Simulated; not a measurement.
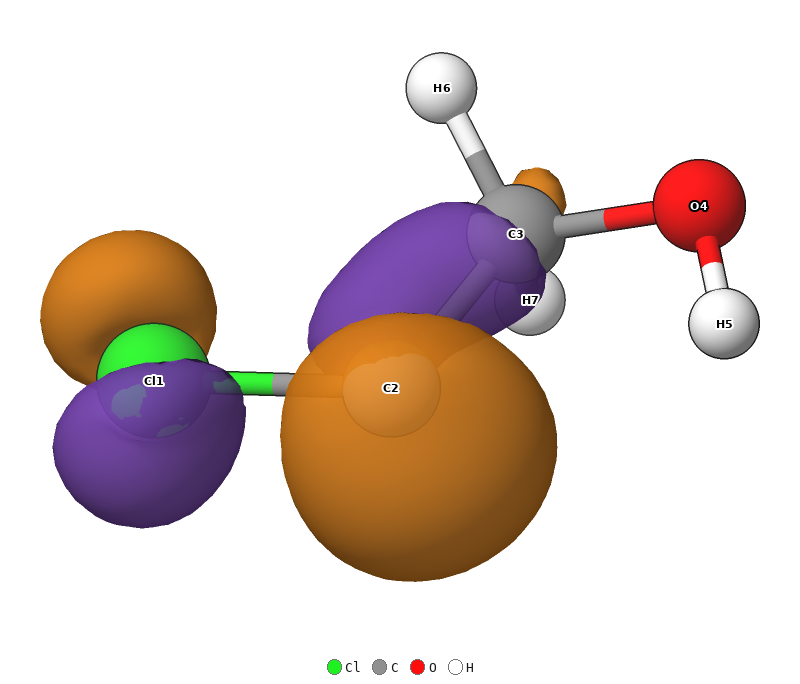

Figure 1: C2H3ClO. The HOMO at ±0.2 Å⁻³ᐟ² (orange and purple are the two phases), seen at an oblique angle.

Method: RKS PBE0-D4/def2-SVP.

Input

```
crystal:
  periodic: [false, false, false]
  atoms:
    - { symbol: Cl, position_ang: [-1.989, 0.5624, -0.0237] }
    - { symbol: C, position_ang: [-0.4419, 0.1361, -0.5392] }
    - { symbol: C, position_ang: [0.5714, -0.1683, 0.4803] }
    - { symbol: O, position_ang: [0.0749, -1.1907, -0.304] }
    - { symbol: H, position_ang: [0.00651, -1.91863, -0.97149] }
    - { symbol: H, position_ang: [0.3343, -0.1116, 1.5402] }
    - { symbol: H, position_ang: [1.6586, 0.0925, 0.2815] }
basis:
  gaussian: { orbitals: def2-SVP }
hamiltonian:
  xc: pbe0
  dispersion: d4
relax:
  f_tol: 0.02
  max_steps: 50
output:
  orbitals: {}
```

Run with:

```sh
dft run input.yaml --threads 1 --pin off --max-ram 2048MiB --backend cpu --events-out ev --progress --plain --runs-dir out
```

The fields are those of the run's last geometry, not of the input's.

### Where does this orbital lie, and at what energy?

Its weight (Hirshfeld) is mainly on C2 (about 60 %), Cl1 (about 25 %) and C3 (about 10 %). Its energy is −6.79 eV.

The PBE0-D4/def2-SVP relaxation behind this (7 atoms in its input) took 56 s on one thread of Arm Neoverse V1, with a peak memory of 0.14 GiB. The host was shared, so the time is rough. The program was a development build.
